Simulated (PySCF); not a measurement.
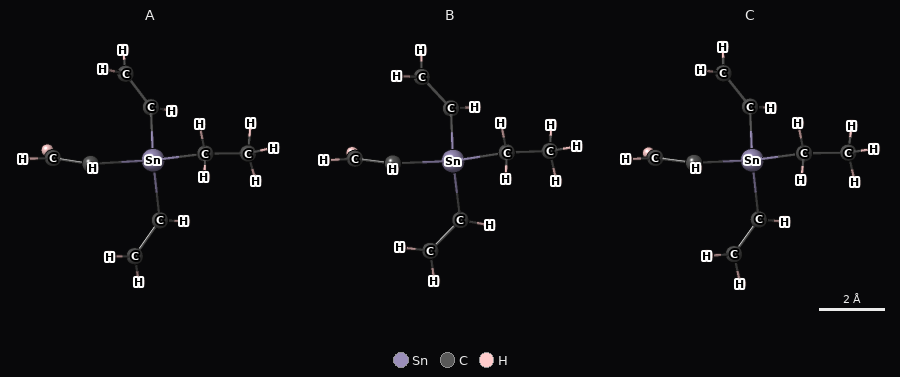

3 geometries from one relaxation of C₈H₁₄Sn, in shuffled order. A ball-and-stick model, seen face on.

The start comes from GFN2-xTB. Its atoms were then displaced at random by about 0.03 Å.

Level of theory: PySCF, PBE0-D3(BJ)/def2-SVP geometry optimisation, gas phase. 

Order the frames from highest to lowest energy.

Answer. A, C, B. They are steps 0, 2, 11, at +35.7 kcal/mol, +1.29 kcal/mol relative to the last. After 11 geometry steps the energy has fallen by 35.7 kcal/mol. An H atom moves most after the best rigid fit: 0.42 Å. Largest moves by element: H 0.42 Å, C 0.23 Å, Sn 0.13 Å. Near-neighbour distances that change, for instance: C–Sn 2.299 → 2.142 Å, C–H 0.970 → 1.097 Å, C–H 1.187 → 1.102 Å, C–H 1.029 → 1.098 Å. Bond angles that change, for instance: C–Sn–C 105.6° → 112.0°, Sn–C–H 113.0° → 118.3°, C–C–H 127.0° → 122.3°.

Run time: a run of the PBE0-D3(BJ)/def2-SVP geometry optimisation behind this (23 atoms in its input) took 6.1 min on one thread of Arm Neoverse V1, with a peak memory of 1 GiB. The host was shared with other jobs, which can slow a run.
